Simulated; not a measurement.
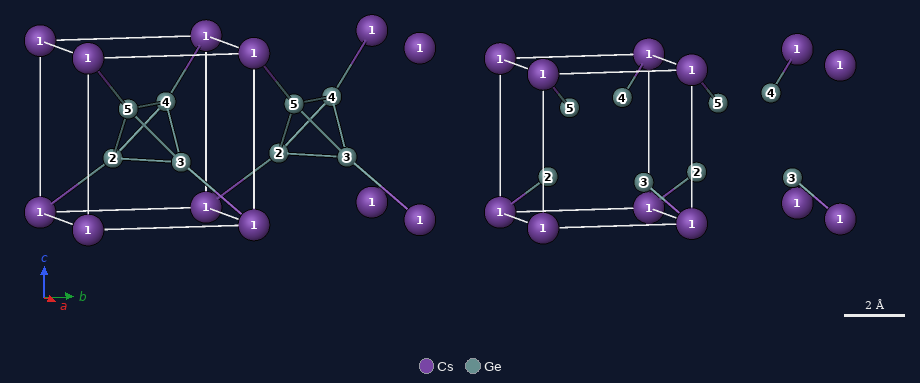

Two geometries of crystalline CsGe$_{4}$ (a generated structure, set up in P-43m) (coarse preliminary run), drawn at one scale. One is the start of a relaxation, the other its converged end. The picture is a ball-and-stick view of the cell of the calculation, repeated 1 × 2 × 1 with one cell outlined, seen slightly off an axis.

These are results of an electronic-structure code, DFT PBE, scalar-relativistic, plane waves, PAW, not measurements. Settings: plane-wave cutoff 420 eV; k-point mesh 4 × 4 × 4; occupations gaussian; smearing width 0.1 eV; no spin polarisation; cell and atoms relaxed; force threshold 0.04 eV/Å; at most 70 steps.

**Which geometry has the lower energy?**

The left one is the relaxed one. The largest moves relative to the cell, 0.91 Å, are those of Ge2, Ge3, Ge4 and Ge5. Ge3 goes along [−1 −1 1]. Cs stays in place. The volume changes by +39.0 %, with a = b = c 5.208 → 5.813 Å (+11.6 %). Near-neighbour distances that change, for instance: Cs1–Ge2 2.255 → 3.425 Å, Ge2–Ge3 3.683 → 2.627 Å. The space group stays P-43m (No. 215). After 7 accepted moves (9 points after the start) the energy has fallen by 2691 meV per atom. Largest force component: 4.9 eV/Å at the start, 0.019 eV/Å at the end. The pressure goes from 20.65 to 0.07 GPa. At 2 points the geometry stayed and the basis and grid were re-selected for the new cell (energy shift of 9.2 meV per atom at most each time).

Time and hardware: the PBE cell relaxation behind this (5 atoms in its input) took 47 s of wall time on one thread of Arm Neoverse V2, with a peak memory of 0.4 GiB. Command: `dft run input.yaml --threads 1 --pin off --max-ram 2048MiB --backend cpu --events-out ev --progress --plain --runs-dir out`. The host was shared with other jobs. The program was a development build.
